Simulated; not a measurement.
# Sc/ZnO/Mg, plane by plane

A film of ZnO between Sc and Mg, with empty space beyond the electrodes. The atoms were relaxed with PBE.

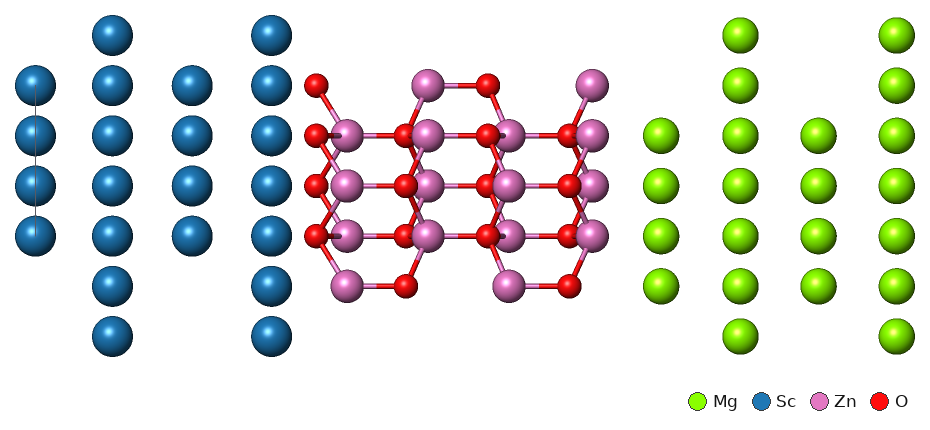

ZnO has the wurtzite structure here. Left to right the picture shows four planes of Sc, eight planes that each hold Zn or O, and four planes of Mg. From its first to its last plane the ZnO film measures 9.05 Å. Next to it the electrodes' nearest planes stand 1.47 Å away on the left and 2.26 Å on the right. To share one net in the plane, the materials are stretched (+) or compressed (−) along the interface: Sc by −0.9 % and Mg by +3.1 %.

```
plane  atoms  distance to the next (Å)
    1   1 Sc                      2.52
    2   1 Sc                      2.61
    3   1 Sc                      2.60
    4   1 Sc                      1.47
    5    1 O                      1.01
    6   1 Zn                      1.93
    7    1 O                      0.72
    8   1 Zn                      1.97
    9    1 O                      0.69
   10   1 Zn                      1.98
   11    1 O                      0.75
   12   1 Zn                      2.26
   13   1 Mg                      2.60
   14   1 Mg                      2.56
   15   1 Mg                      2.56
   16   1 Mg
```

Run time: 54 s on 4 threads of Arm Neoverse V1, shared host (relaxation of atoms, PBE, MgScZnO, 16 atoms, k-mesh 8×8×1, cutoff 420 eV).
